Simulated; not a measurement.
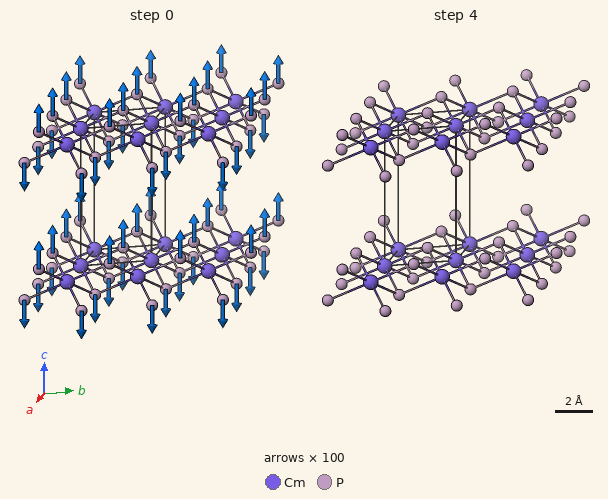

The structure of crystalline CmP₂ (built on the CdI2 type) before (left) and after (right) a relaxation, at one scale. The blue arrows give the displacements (the part carried along by the change of the cell is left out), magnified 100 times.

Style: ball-and-stick. Shown: the cell of the calculation, repeated 2 × 2 × 1 with one cell outlined, slightly off an axis.

Case: volume × 0.960.

All numbers below come from an electronic-structure code, DFT PBEsol, scalar-relativistic, plane waves, PAW. (plane-wave cutoff 420 eV; k-point mesh 8 × 8 × 4; occupations gaussian; smearing width 0.05 eV; collinear spin; cell relaxed at fixed volume; force threshold 0.01 eV/Å; at most 40 steps)

> What changed between the two?

The energy falls by 6.8 meV per cell of the calculation in 3 accepted moves (4 points after the start). The largest force component goes from 0.11 to 0.005 eV/Å. The pressure goes from 0.72 to 0.01 GPa. The SCF was repeated once at an unchanged geometry on a basis and grid sized afresh for the cell, which shifted the energy by less than 0.05 meV per cell of the calculation at most. The largest moves relative to the cell, 0.016 Å, are those of P atoms. Cm stays in place. The drawn cell changes at constant volume: a = b 4.131 → 4.170 Å (+1.0 %), c 7.744 → 7.599 Å (−1.9 %). Some distances before and after: Cm–P 2.637 → 2.656 Å. The space group stays P-3m1 (No. 164). The run may lie on a higher electronic state than the lowest, so the end point isn't shown to be the ground-state structure. The run took roughly 70 core-seconds on a shared host.
